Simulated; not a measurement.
BH3OF2: several calculations on one system

**1. Relaxation**

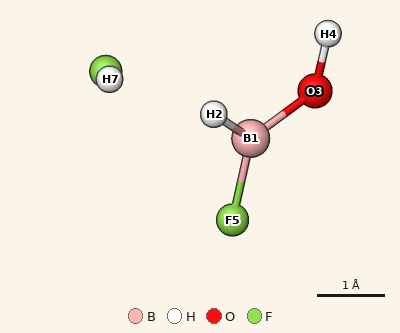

BH₃OF₂, before the relaxation. A ball-and-stick model, seen face on.

The run was meant to prepare an end point of a later path (reaction) calculation, from a guessed geometry; whether the relaxed structure still is that end point isn't judged here.

Theory: RKS BLYP/def2-SVPD.

Input file:
```yaml
crystal:
  periodic: [false, false, false]
  atoms:
    - { symbol: B, position_ang: [-0.070529, -0.29793, -0.085023] }
    - { symbol: H, position_ang: [0.028526, -0.45151, 1.101313] }
    - { symbol: O, position_ang: [0.961844, -0.455988, -0.951848] }
    - { symbol: H, position_ang: [1.815173, -0.673291, -0.536816] }
    - { symbol: F, position_ang: [-1.290017, -0.059257, -0.598166] }
    - { symbol: F, position_ang: [0.208235, 2.024292, 0.876612] }
    - { symbol: H, position_ang: [0.059268, 1.363984, 1.519428] }
basis:
  gaussian: { orbitals: def2-SVPD }
hamiltonian:
  xc: blyp
relax:
  f_tol: 0.03
  max_steps: 50
```

Run as
```bash
dft run input.yaml --threads 2 --pin off --max-ram 3072MiB --backend cpu --events-out ev --progress --plain --runs-dir out
```

**What does the optimiser find from here?**

After 39 accepted moves (47 points after the start) the energy has fallen by 25.8 kJ/mol. Largest force component: 0.49 eV/Å at the start, 0.011 eV/Å at the end. The line search rejected the trial steps at points 3, 7, 13, 20, 23, 30, 35, 40 of the run, counted from 0. The forces were under the threshold at step 6 (counted from 0), but the run went on from there. The atom that moves furthest after the best rigid fit is H2 (1.83 Å). Largest moves by element: H 1.83 Å, F 1.44 Å, O 0.56 Å, B 0.42 Å. Among the contacts that change: B1–F5 1.344 → 1.360 Å, F6–H7 0.933 → 0.942 Å, B1–O3 1.357 → 1.350 Å. Among the angles between lasting bonds that change: H2–B1–O3 123.6° → 125.7°. The run took 74 s on 2 threads of Arm Neoverse V2, with other jobs on the host, peak memory 0.11 GiB.

Final geometry:

```xyz
7

B     0.0583   -0.6924    0.0043
H    -0.4512   -1.7809   -0.0553
O     1.2686   -0.3599   -0.4941
H     1.7492   -1.0818   -0.9345
F    -0.6260    0.3068    0.6232
F    -0.0611    2.9810    1.1961
H    -0.2253    2.0775    0.9857
```

The end point in the same view:

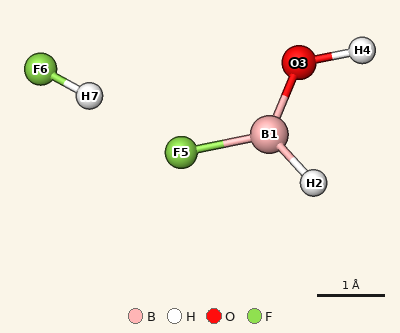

**2. Relaxation**

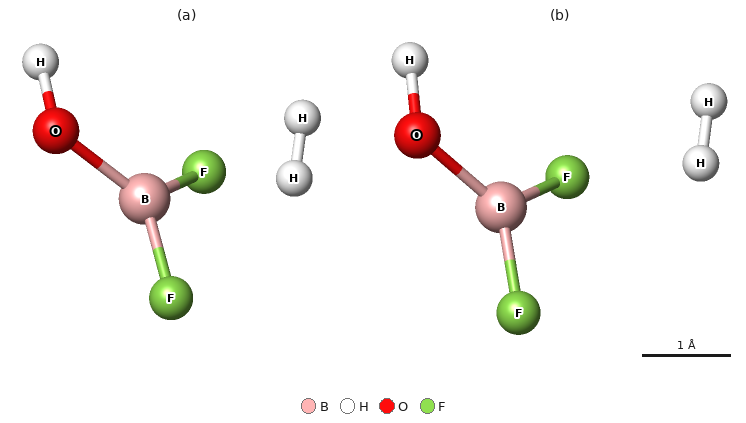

The structure of BH3OF2 before (left) and after (right) a relaxation, at one scale.

The picture is a ball-and-stick view, seen at a tilt.

The run was meant to prepare an end point of a later path (reaction) calculation, from a guessed geometry; whether the relaxed structure still is that end point isn't judged here.

Method: RKS BLYP/def2-SVPD.

Input
```yaml
crystal:
  periodic: [false, false, false]
  atoms:
    - { symbol: B, position_ang: [0.12034, 0.463303, -0.372128] }
    - { symbol: H, position_ang: [-0.036465, -0.090622, 1.954104] }
    - { symbol: O, position_ang: [1.34016, -0.069083, -0.632019] }
    - { symbol: H, position_ang: [1.29938, -0.977539, -0.982424] }
    - { symbol: F, position_ang: [-1.023592, -0.221543, -0.589116] }
    - { symbol: F, position_ang: [0.036099, 1.721077, 0.06025] }
    - { symbol: H, position_ang: [-0.023423, 0.624707, 1.886834] }
basis:
  gaussian: { orbitals: def2-SVPD }
hamiltonian:
  xc: blyp
relax:
  f_tol: 0.03
  max_steps: 50
```

Launched with:
```bash
dft run input.yaml --threads 2 --pin off --max-ram 3072MiB --backend cpu --events-out ev --progress --plain --runs-dir out
```

**Describe what moved and what it gained.**

After 6 geometry steps the energy has fallen by 3.95 kcal/mol. Largest force component: 1.8 eV/Å at the start, 0.017 eV/Å at the end. H7 moves most after the best rigid fit: 0.53 Å. By element the largest moves are H 0.53 Å, F 0.40 Å, B 0.26 Å, O 0.17 Å. Some distances before and after: H2–H7 0.719 → 0.765 Å, B1–F6 1.333 → 1.338 Å. Cost: 11 s on 2 threads of Arm Neoverse V2 (shared host), peak memory 0.12 GiB.

**3. Path**

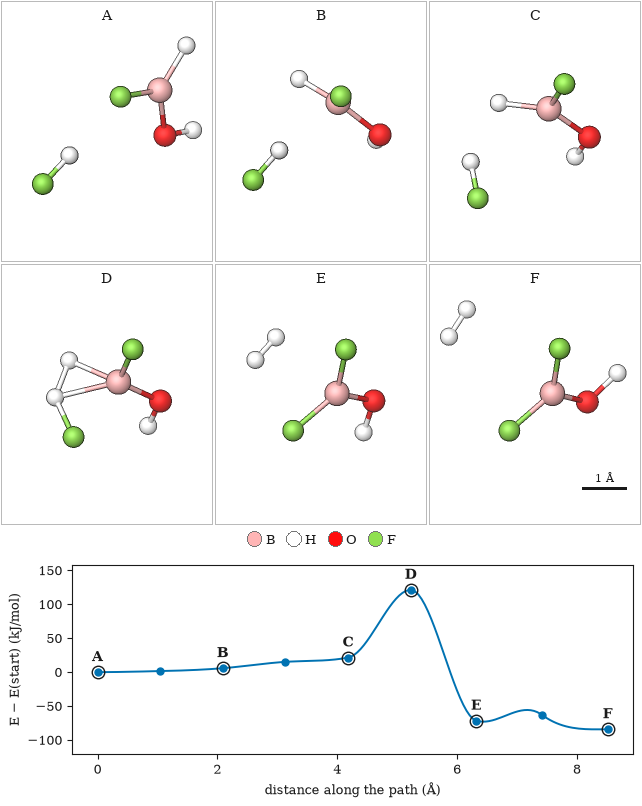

A search for the minimum-energy path of BH3OF2 by the nudged elastic band. Images are numbered from 0 (start) to 8 (end). Frames A to F are images 0, 2, 4, 5, 6, 8. A ball-and-stick model, seen from a free direction.

Level of theory: RKS BLYP/def2-SVPD. Set-up: 7 movable images; climbing image; force threshold 0.05 eV/Å; iteration limit 60; starting path through a guess of the saddle point.

**What happens along the path, and what is the barrier?**

The path has more than one stage, and so few images may leave a stage unresolved. Breaking: B–H (1.20 → 3.13 Å), F–H (0.94 → 3.02 Å). Forming: B–F (3.86 → 1.34 Å), H–H (4.00 → 0.76 Å). Forward barrier 121.3 kJ/mol, backward barrier 205.6 kJ/mol, with image 5 at the top; the reaction energy is −84.2 kJ/mol. The profile has 2 maxima (images 5, 7) with a dip at image 6 (−71.6 kJ/mol), so the process runs in steps. The band converged in 22 iterations. The largest component of the band force went from 28 to 0.05 eV/Å. The climbing image converged on the top of the path. Its vibrational analysis gives one imaginary mode (1111i cm⁻¹), as a transition state must have.

The run took 3.4 min on 2 threads of Arm Neoverse V2, with other jobs on the host, peak memory 0.11 GiB.
